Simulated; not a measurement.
Input file:

```
basis:
  gaussian:
    orbitals: def2-TZVPD
crystal:
  periodic: [false, false, false]
  atoms:
    - {symbol: C, position_ang: [-0.494877, 0.830181, 0.529630]}
    - {symbol: B, position_ang: [-1.122782, 0.548567, -0.883157]}
    - {symbol: B, position_ang: [-0.341733, -0.729931, 0.291460]}
    - {symbol: F, position_ang: [-1.929844, 1.161884, -1.725582]}
    - {symbol: O, position_ang: [-0.704675, -0.773800, -1.058329]}
    - {symbol: H, position_ang: [0.487868, 1.327083, 0.448952]}
    - {symbol: H, position_ang: [-1.054700, 1.267139, 1.366552]}
    - {symbol: H, position_ang: [-0.087158, -1.718093, 0.930112]}
total_charge: 0
hamiltonian:
  xc: pbe0
output: {forces: true, orbitals: {seedname: orbitals}}
```

Launched as:

```sh
dft run input.yaml --threads 1 --pin off --max-ram 2610MiB --events-out events.jsonl --progress --plain --runs-dir runs
```

Geometry: r2SCAN-D4/def2-SVP.

These are results of isolated molecule in a Gaussian basis; Kohn-Sham density functional theory, functional PBE0, not measurements.

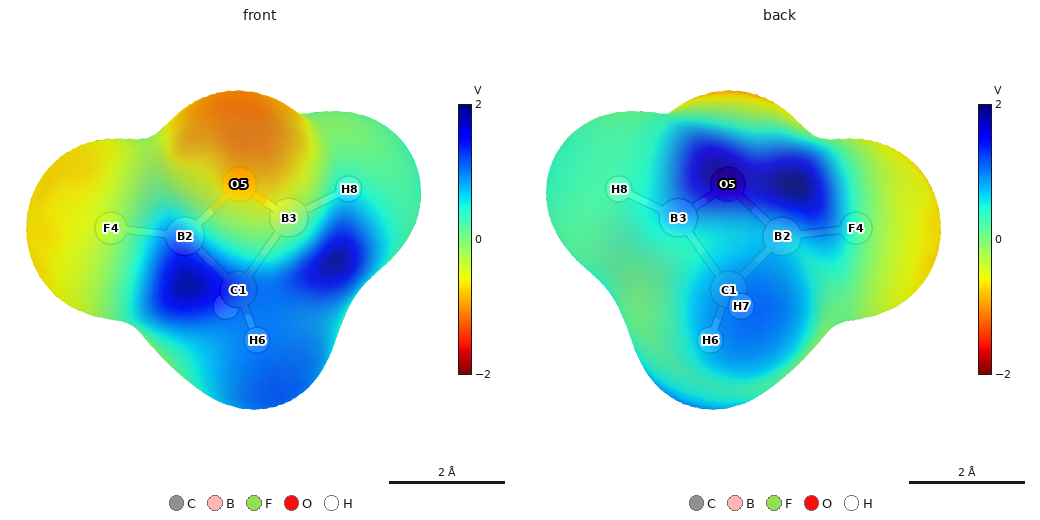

CH₃B₂FO. The electrostatic potential painted on the density surface at 0.002 e/bohr³, seen from the front and from behind; the colour scale runs from red (negative) to blue (positive).

### Describe the electrostatic potential map.

The most negative region (about −1.2 V, or −28 kcal/mol for a unit charge) lies over O5, the most positive (about +1.9 V, or +44 kcal/mol for a unit charge) over B2 and B3. O5 is a likely acceptor of a hydrogen bond.

Run time: the run behind this (8 atoms in its input) took 7.8 s of wall time on one thread of Arm Neoverse V2. The host was shared with other jobs. The program was a development build.
